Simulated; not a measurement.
## Si$_{2}$H$_{8}$: molecular dynamics (part 1 of 3)

Si$_{2}$H$_{8}$, computed with RKS PBE0/6-31G*.

It belongs to a series of runs on one base structure; here: dynamics from the highest image of the converged band. Figures and captions count atoms from 1; the log counts them from 0 in places.

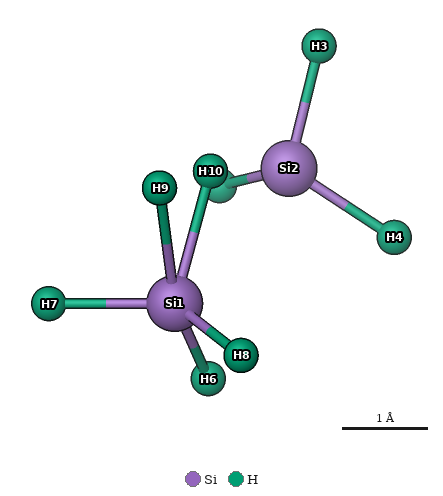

*The input geometry (ball-and-stick view, seen at a tilt; atoms are numbered from 1 in the order of the input).*

Bond lengths as drawn: H–Si 1.49 to 1.70 Å.

### Input
```yaml
crystal:
  periodic: [false, false, false]
  atoms:
    - { symbol: Si, position_ang: [-0.295379, 0.022695, 0.010618] }
    - { symbol: Si, position_ang: [-0.099799, -0.007097, 2.62921] }
    - { symbol: H, position_ang: [-1.146502, -0.121026, 3.690642] }
    - { symbol: H, position_ang: [0.839171, -1.15606, 2.729568] }
    - { symbol: H, position_ang: [0.630568, 1.278877, 2.785569] }
    - { symbol: H, position_ang: [1.207209, 0.150384, 0.282956] }
    - { symbol: H, position_ang: [-0.584833, 1.329301, -0.649461] }
    - { symbol: H, position_ang: [-0.368276, -1.31484, -0.642182] }
    - { symbol: H, position_ang: [-1.970758, -0.107886, 0.265697] }
    - { symbol: H, position_ang: [-1.344203, -0.074349, 1.240785] }
basis:
  gaussian: { orbitals: "6-31G*" }
hamiltonian:
  xc: pbe0
md:
  timestep: 0.5
  n_steps: 200
  ensemble: nve
  temperature: 300.0
  initial_velocities: maxwell_boltzmann
  seed: 5770
```

Launched with:
```bash
dft run input.yaml --threads 1 --pin off --max-ram 2048MiB --backend cpu --events-out ev --progress --plain --runs-dir out
```

### Log
```
Engine: dft, aarch64-unknown-linux-gnu
Functional definition: PBE0
  parameter a = 0.25
  parameter kappa = 0.804
  parameter beta = 0.06672455060314922
  exchange = (1 - a)*pbe_x(kappa = kappa, mu = beta*pi^2/3) + a*exact_x
  correlation = pbe_c(beta = beta)
623 factors; integrals over basis functions are off by at most 7.3e-4 eV
mean field evaluation 1: about -15872.9123 eV, gradient 7.6e0 eV
mean field evaluation 2: about -15873.1200 eV, gradient 2.9e0 eV
mean field evaluation 4: about -15873.1542 eV, gradient 1.5e-1 eV
mean field evaluation 8: about -15873.1719 eV, gradient 2.7e-3 eV
mean field -15873.17192087 eV, -583.3283088695 hartree, gradient 2.4e-5 eV, S^2 0.000000; 0 other end points of the search recorded, 0 dependent functions left out
the calculation of the forces begins
reference -15873.17194850 eV, -583.3283098852 hartree; 18, 18 occupied and 36, 36 virtual orbitals, 623 factors
md step     0: t =     0.00 fs  T =   300.0 K  F+E_penalty+E_count = -15873.17192087 eV  E_kin = 0.310224 eV  conserved = -15872.86169687 eV  (22 SCF iters)
these checks for a lower state are left out or cut short: starts, cluster_reference, orbital_swaps, neighbouring_geometries, increment
623 factors; integrals over basis functions are off by at most 7.2e-4 eV
mean field evaluation 16: about -15873.1693 eV, gradient 6.4e-2 eV
mean field -15873.16927295 eV, -583.3282115602 hartree, gradient 5.1e-5 eV, S^2 0.000000; 0 other end points of the search recorded, 0 dependent functions left out
the calculation of the forces begins
reference -15873.16930058 eV, -583.3282125759 hartree; 18, 18 occupied and 36, 36 virtual orbitals, 623 factors
md step     1: t =     0.50 fs  T =   297.5 K  F+E_penalty+E_count = -15873.16927295 eV  E_kin = 0.307591 eV  conserved = -15872.86168205 eV  (24 SCF iters)
[... from here on the SCF iterations and repeated set-up lines of each step are left out, up to the last step ...]
md step     2: t =     1.00 fs  T =   289.2 K  F+E_penalty+E_count = -15873.16062878 eV  E_kin = 0.299014 eV  conserved = -15872.86161463 eV  (24 SCF iters)
md step     3: t =     1.50 fs  T =   276.2 K  F+E_penalty+E_count = -15873.14708751 eV  E_kin = 0.285585 eV  conserved = -15872.86150243 eV  (23 SCF iters)
md step     4: t =     2.00 fs  T =   260.2 K  F+E_penalty+E_count = -15873.13045024 eV  E_kin = 0.269090 eV  conserved = -15872.86136062 eV  (21 SCF iters)
md step     5: t =     2.50 fs  T =   243.5 K  F+E_penalty+E_count = -15873.11297976 eV  E_kin = 0.251771 eV  conserved = -15872.86120910 eV  (23 SCF iters)
md step     6: t =     3.00 fs  T =   228.2 K  F+E_penalty+E_count = -15873.09708846 eV  E_kin = 0.236020 eV  conserved = -15872.86106847 eV  (22 SCF iters)
md step     7: t =     3.50 fs  T =   216.7 K  F+E_penalty+E_count = -15873.08501512 eV  E_kin = 0.224059 eV  conserved = -15872.86095596 eV  (22 SCF iters)
md step     8: t =     4.00 fs  T =   210.5 K  F+E_penalty+E_count = -15873.07856177 eV  E_kin = 0.217682 eV  conserved = -15872.86087988 eV  (22 SCF iters)
md step     9: t =     4.50 fs  T =   210.9 K  F+E_penalty+E_count = -15873.07896196 eV  E_kin = 0.218124 eV  conserved = -15872.86083816 eV  (25 SCF iters)
md step    10: t =     5.00 fs  T =   218.6 K  F+E_penalty+E_count = -15873.08691667 eV  E_kin = 0.226099 eV  conserved = -15872.86081771 eV  (24 SCF iters)
md step    11: t =     5.50 fs  T =   234.0 K  F+E_penalty+E_count = -15873.10279941 eV  E_kin = 0.242001 eV  conserved = -15872.86079792 eV  (25 SCF iters)
md step    12: t =     6.00 fs  T =   257.5 K  F+E_penalty+E_count = -15873.12698297 eV  E_kin = 0.266227 eV  conserved = -15872.86075627 eV  (23 SCF iters)
md step    13: t =     6.50 fs  T =   289.7 K  F+E_penalty+E_count = -15873.16020499 eV  E_kin = 0.299530 eV  conserved = -15872.86067540 eV  (23 SCF iters)
md step    14: t =     7.00 fs  T =   332.0 K  F+E_penalty+E_count = -15873.20386098 eV  E_kin = 0.343307 eV  conserved = -15872.86055361 eV  (23 SCF iters)
md step    15: t =     7.50 fs  T =   386.5 K  F+E_penalty+E_count = -15873.26007580 eV  E_kin = 0.399658 eV  conserved = -15872.86041760 eV  (23 SCF iters)
md step    16: t =     8.00 fs  T =   455.5 K  F+E_penalty+E_count = -15873.33136149 eV  E_kin = 0.471021 eV  conserved = -15872.86034007 eV  (23 SCF iters)
md step    17: t =     8.50 fs  T =   540.7 K  F+E_penalty+E_count = -15873.41962307 eV  E_kin = 0.559171 eV  conserved = -15872.86045224 eV  (23 SCF iters)
md step    18: t =     9.00 fs  T =   641.6 K  F+E_penalty+E_count = -15873.52436633 eV  E_kin = 0.663442 eV  conserved = -15872.86092420 eV  (23 SCF iters)
md step    19: t =     9.50 fs  T =   753.0 K  F+E_penalty+E_count = -15873.64050284 eV  E_kin = 0.778660 eV  conserved = -15872.86184313 eV  (22 SCF iters)
md step    20: t =    10.00 fs  T =   865.2 K  F+E_penalty+E_count = -15873.75765588 eV  E_kin = 0.894728 eV  conserved = -15872.86292838 eV  (23 SCF iters)
md step    21: t =    10.50 fs  T =   968.7 K  F+E_penalty+E_count = -15873.86497896 eV  E_kin = 1.001713 eV  conserved = -15872.86326583 eV  (23 SCF iters)
md step    22: t =    11.00 fs  T =  1066.0 K  F+E_penalty+E_count = -15873.96420034 eV  E_kin = 1.102321 eV  conserved = -15872.86187911 eV  (22 SCF iters)
md step    23: t =    11.50 fs  T =  1181.1 K  F+E_penalty+E_count = -15874.08096417 eV  E_kin = 1.221331 eV  conserved = -15872.85963366 eV  (22 SCF iters)
md step    24: t =    12.00 fs  T =  1343.9 K  F+E_penalty+E_count = -15874.24921331 eV  E_kin = 1.389730 eV  conserved = -15872.85948285 eV  (22 SCF iters)
md step    25: t =    12.50 fs  T =  1555.1 K  F+E_penalty+E_count = -15874.47035200 eV  E_kin = 1.608120 eV  conserved = -15872.86223167 eV  (21 SCF iters)
md step    26: t =    13.00 fs  T =  1777.6 K  F+E_penalty+E_count = -15874.70321459 eV  E_kin = 1.838188 eV  conserved = -15872.86502679 eV  (22 SCF iters)
md step    27: t =    13.50 fs  T =  1970.4 K  F+E_penalty+E_count = -15874.90332658 eV  E_kin = 2.037569 eV  conserved = -15872.86575778 eV  (22 SCF iters)
md step    28: t =    14.00 fs  T =  2118.1 K  F+E_penalty+E_count = -15875.05514539 eV  E_kin = 2.190305 eV  conserved = -15872.86484044 eV  (22 SCF iters)
md step    29: t =    14.50 fs  T =  2229.8 K  F+E_penalty+E_count = -15875.16917984 eV  E_kin = 2.305740 eV  conserved = -15872.86343938 eV  (22 SCF iters)
md step    30: t =    15.00 fs  T =  2323.9 K  F+E_penalty+E_count = -15875.26538138 eV  E_kin = 2.403110 eV  conserved = -15872.86227149 eV  (21 SCF iters)
md step    31: t =    15.50 fs  T =  2417.4 K  F+E_penalty+E_count = -15875.36137171 eV  E_kin = 2.499774 eV  conserved = -15872.86159757 eV  (22 SCF iters)
md step    32: t =    16.00 fs  T =  2520.0 K  F+E_penalty+E_count = -15875.46742090 eV  E_kin = 2.605916 eV  conserved = -15872.86150498 eV  (22 SCF iters)
md step    33: t =    16.50 fs  T =  2632.8 K  F+E_penalty+E_count = -15875.58456701 eV  E_kin = 2.722505 eV  conserved = -15872.86206250 eV  (22 SCF iters)
md step    34: t =    17.00 fs  T =  2746.7 K  F+E_penalty+E_count = -15875.70359764 eV  E_kin = 2.840310 eV  conserved = -15872.86328773 eV  (22 SCF iters)
md step    35: t =    17.50 fs  T =  2843.7 K  F+E_penalty+E_count = -15875.80547462 eV  E_kin = 2.940581 eV  conserved = -15872.86489408 eV  (21 SCF iters)
md step    36: t =    18.00 fs  T =  2902.2 K  F+E_penalty+E_count = -15875.86703862 eV  E_kin = 3.001156 eV  conserved = -15872.86588259 eV  (20 SCF iters)
md step    37: t =    18.50 fs  T =  2913.2 K  F+E_penalty+E_count = -15875.87717879 eV  E_kin = 3.012512 eV  conserved = -15872.86466664 eV  (22 SCF iters)
md step    38: t =    19.00 fs  T =  2898.9 K  F+E_penalty+E_count = -15875.85877239 eV  E_kin = 2.997656 eV  conserved = -15872.86111601 eV  (21 SCF iters)
md step    39: t =    19.50 fs  T =  2908.0 K  F+E_penalty+E_count = -15875.86586335 eV  E_kin = 3.007092 eV  conserved = -15872.85877130 eV  (24 SCF iters)
md step    40: t =    20.00 fs  T =  2970.0 K  F+E_penalty+E_count = -15875.93192258 eV  E_kin = 3.071183 eV  conserved = -15872.86073936 eV  (21 SCF iters)
md step    41: t =    20.50 fs  T =  3059.8 K  F+E_penalty+E_count = -15876.02844133 eV  E_kin = 3.164126 eV  conserved = -15872.86431529 eV  (23 SCF iters)
md step    42: t =    21.00 fs  T =  3128.6 K  F+E_penalty+E_count = -15876.10092021 eV  E_kin = 3.235212 eV  conserved = -15872.86570810 eV  (24 SCF iters)
md step    43: t =    21.50 fs  T =  3151.4 K  F+E_penalty+E_count = -15876.12359139 eV  E_kin = 3.258834 eV  conserved = -15872.86475739 eV  (24 SCF iters)
md step    44: t =    22.00 fs  T =  3136.6 K  F+E_penalty+E_count = -15876.10655169 eV  E_kin = 3.243532 eV  conserved = -15872.86302004 eV  (24 SCF iters)
md step    45: t =    22.50 fs  T =  3107.2 K  F+E_penalty+E_count = -15876.07461374 eV  E_kin = 3.213047 eV  conserved = -15872.86156646 eV  (23 SCF iters)
md step    46: t =    23.00 fs  T =  3084.2 K  F+E_penalty+E_count = -15876.05010828 eV  E_kin = 3.189354 eV  conserved = -15872.86075470 eV  (24 SCF iters)
md step    47: t =    23.50 fs  T =  3080.4 K  F+E_penalty+E_count = -15876.04596866 eV  E_kin = 3.185334 eV  conserved = -15872.86063478 eV  (24 SCF iters)
md step    48: t =    24.00 fs  T =  3097.4 K  F+E_penalty+E_count = -15876.06415181 eV  E_kin = 3.202942 eV  conserved = -15872.86120974 eV  (23 SCF iters)
md step    49: t =    24.50 fs  T =  3126.5 K  F+E_penalty+E_count = -15876.09548859 eV  E_kin = 3.233026 eV  conserved = -15872.86246249 eV  (24 SCF iters)
md step    50: t =    25.00 fs  T =  3149.2 K  F+E_penalty+E_count = -15876.12062701 eV  E_kin = 3.256499 eV  conserved = -15872.86412792 eV  (24 SCF iters)
md step    51: t =    25.50 fs  T =  3143.1 K  F+E_penalty+E_count = -15876.11551042 eV  E_kin = 3.250248 eV  conserved = -15872.86526218 eV  (24 SCF iters)
md step    52: t =    26.00 fs  T =  3097.0 K  F+E_penalty+E_count = -15876.06683551 eV  E_kin = 3.202542 eV  conserved = -15872.86429346 eV  (22 SCF iters)
md step    53: t =    26.50 fs  T =  3030.0 K  F+E_penalty+E_count = -15875.99411908 eV  E_kin = 3.133227 eV  conserved = -15872.86089240 eV  (22 SCF iters)
md step    54: t =    27.00 fs  T =  2989.6 K  F+E_penalty+E_count = -15875.94985610 eV  E_kin = 3.091497 eV  conserved = -15872.85835914 eV  (21 SCF iters)
md step    55: t =    27.50 fs  T =  3008.0 K  F+E_penalty+E_count = -15875.97057633 eV  E_kin = 3.110491 eV  conserved = -15872.86008548 eV  (21 SCF iters)
md step    56: t =    28.00 fs  T =  3063.3 K  F+E_penalty+E_count = -15876.03144319 eV  E_kin = 3.167698 eV  conserved = -15872.86374541 eV  (22 SCF iters)
md step    57: t =    28.50 fs  T =  3105.9 K  F+E_penalty+E_count = -15876.07714565 eV  E_kin = 3.211765 eV  conserved = -15872.86538066 eV  (21 SCF iters)
md step    58: t =    29.00 fs  T =  3108.0 K  F+E_penalty+E_count = -15876.07846274 eV  E_kin = 3.213876 eV  conserved = -15872.86458685 eV  (22 SCF iters)
md step    59: t =    29.50 fs  T =  3075.2 K  F+E_penalty+E_count = -15876.04292522 eV  E_kin = 3.180026 eV  conserved = -15872.86289934 eV  (21 SCF iters)
md step    60: t =    30.00 fs  T =  3029.6 K  F+E_penalty+E_count = -15875.99431210 eV  E_kin = 3.132859 eV  conserved = -15872.86145282 eV  (22 SCF iters)
md step    61: t =    30.50 fs  T =  2992.0 K  F+E_penalty+E_count = -15875.95465051 eV  E_kin = 3.094007 eV  conserved = -15872.86064306 eV  (21 SCF iters)
md step    62: t =    31.00 fs  T =  2974.8 K  F+E_penalty+E_count = -15875.93671276 eV  E_kin = 3.076187 eV  conserved = -15872.86052561 eV  (21 SCF iters)
md step    63: t =    31.50 fs  T =  2979.7 K  F+E_penalty+E_count = -15875.94230805 eV  E_kin = 3.081210 eV  conserved = -15872.86109821 eV  (22 SCF iters)
md step    64: t =    32.00 fs  T =  2997.7 K  F+E_penalty+E_count = -15875.96219643 eV  E_kin = 3.099854 eV  conserved = -15872.86234205 eV  (21 SCF iters)
md step    65: t =    32.50 fs  T =  3010.4 K  F+E_penalty+E_count = -15875.97700735 eV  E_kin = 3.112993 eV  conserved = -15872.86401470 eV  (21 SCF iters)
md step    66: t =    33.00 fs  T =  2995.0 K  F+E_penalty+E_count = -15875.96228040 eV  E_kin = 3.097034 eV  conserved = -15872.86524644 eV  (21 SCF iters)
md step    67: t =    33.50 fs  T =  2938.3 K  F+E_penalty+E_count = -15875.90295743 eV  E_kin = 3.038469 eV  conserved = -15872.86448834 eV  (21 SCF iters)
md step    68: t =    34.00 fs  T =  2856.9 K  F+E_penalty+E_count = -15875.81547919 eV  E_kin = 2.954289 eV  conserved = -15872.86119055 eV  (21 SCF iters)
md step    69: t =    34.50 fs  T =  2797.5 K  F+E_penalty+E_count = -15875.75120343 eV  E_kin = 2.892808 eV  conserved = -15872.85839526 eV  (21 SCF iters)
md step    70: t =    35.00 fs  T =  2795.6 K  F+E_penalty+E_count = -15875.75063982 eV  E_kin = 2.890855 eV  conserved = -15872.85978475 eV  (21 SCF iters)
md step    71: t =    35.50 fs  T =  2833.9 K  F+E_penalty+E_count = -15875.79391406 eV  E_kin = 2.930433 eV  conserved = -15872.86348133 eV  (21 SCF iters)
md step    72: t =    36.00 fs  T =  2862.7 K  F+E_penalty+E_count = -15875.82564880 eV  E_kin = 2.960283 eV  conserved = -15872.86536543 eV  (21 SCF iters)
md step    73: t =    36.50 fs  T =  2851.4 K  F+E_penalty+E_count = -15875.81325304 eV  E_kin = 2.948526 eV  conserved = -15872.86472739 eV  (21 SCF iters)
md step    74: t =    37.00 fs  T =  2803.3 K  F+E_penalty+E_count = -15875.76189491 eV  E_kin = 2.898844 eV  conserved = -15872.86305056 eV  (21 SCF iters)
md step    75: t =    37.50 fs  T =  2740.2 K  F+E_penalty+E_count = -15875.69512475 eV  E_kin = 2.833588 eV  conserved = -15872.86153681 eV  (21 SCF iters)
md step    76: t =    38.00 fs  T =  2684.0 K  F+E_penalty+E_count = -15875.63607658 eV  E_kin = 2.775450 eV  conserved = -15872.86062648 eV  (22 SCF iters)
md step    77: t =    38.50 fs  T =  2648.6 K  F+E_penalty+E_count = -15875.59923171 eV  E_kin = 2.738835 eV  conserved = -15872.86039662 eV  (21 SCF iters)
md step    78: t =    39.00 fs  T =  2637.6 K  F+E_penalty+E_count = -15875.58831652 eV  E_kin = 2.727459 eV  conserved = -15872.86085774 eV  (22 SCF iters)
md step    79: t =    39.50 fs  T =  2643.8 K  F+E_penalty+E_count = -15875.59596089 eV  E_kin = 2.733952 eV  conserved = -15872.86200933 eV  (21 SCF iters)
md step    80: t =    40.00 fs  T =  2650.3 K  F+E_penalty+E_count = -15875.60428936 eV  E_kin = 2.740644 eV  conserved = -15872.86364543 eV  (21 SCF iters)
md step    81: t =    40.50 fs  T =  2634.6 K  F+E_penalty+E_count = -15875.58933115 eV  E_kin = 2.724369 eV  conserved = -15872.86496215 eV  (21 SCF iters)
md step    82: t =    41.00 fs  T =  2582.2 K  F+E_penalty+E_count = -15875.53461467 eV  E_kin = 2.670192 eV  conserved = -15872.86442313 eV  (21 SCF iters)
md step    83: t =    41.50 fs  T =  2506.6 K  F+E_penalty+E_count = -15875.45333731 eV  E_kin = 2.592050 eV  conserved = -15872.86128691 eV  (21 SCF iters)
md step    84: t =    42.00 fs  T =  2452.9 K  F+E_penalty+E_count = -15875.39479714 eV  E_kin = 2.536491 eV  conserved = -15872.85830628 eV  (22 SCF iters)
md step    85: t =    42.50 fs  T =  2459.0 K  F+E_penalty+E_count = -15875.40223650 eV  E_kin = 2.542854 eV  conserved = -15872.85938274 eV  (19 SCF iters)
md step    86: t =    43.00 fs  T =  2511.5 K  F+E_penalty+E_count = -15875.46015882 eV  E_kin = 2.597073 eV  conserved = -15872.86308550 eV  (21 SCF iters)
md step    87: t =    43.50 fs  T =  2560.8 K  F+E_penalty+E_count = -15875.51327701 eV  E_kin = 2.648089 eV  conserved = -15872.86518814 eV  (21 SCF iters)
md step    88: t =    44.00 fs  T =  2573.4 K  F+E_penalty+E_count = -15875.52580538 eV  E_kin = 2.661102 eV  conserved = -15872.86470356 eV  (22 SCF iters)
md step    89: t =    44.50 fs  T =  2550.3 K  F+E_penalty+E_count = -15875.50030987 eV  E_kin = 2.637241 eV  conserved = -15872.86306909 eV  (21 SCF iters)
```

Timing: the PBE0/6-31G* dynamics run behind this (10 atoms in its input) took 6.3 min on one thread of Arm Neoverse V1, with a peak memory of 0.1 GiB. The host was shared with other jobs. The program was a development build.
